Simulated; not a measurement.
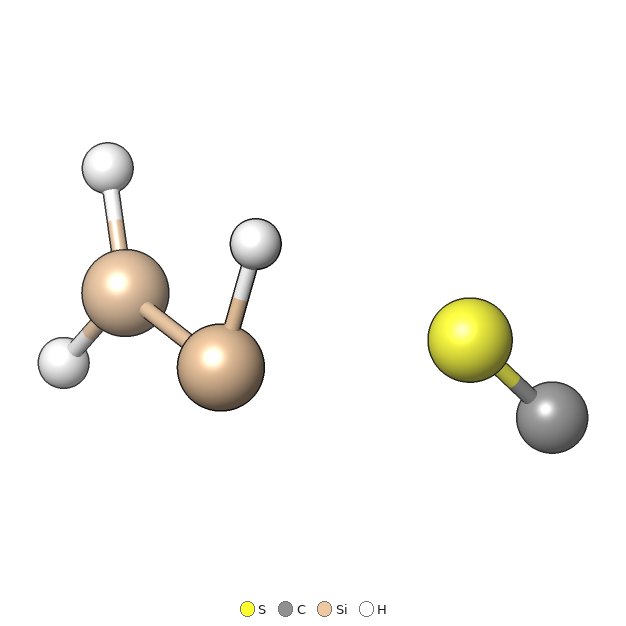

Charge −1, singlet. Computed geometry: PBE0-D4/def2-TZVPD optimisation. No frequency run is at hand to confirm it as a minimum. Method: RKS B3LYP-D4/def2-TZVPPD.

What is the dispersion correction?

−36.4 kJ/mol.

Time and hardware: the B3LYP-D4/def2-TZVPPD run behind this (7 atoms in its input) took 6.5 s (wall time) on 2 threads of Arm Neoverse V1. The host was shared with other jobs. The program was a development build.
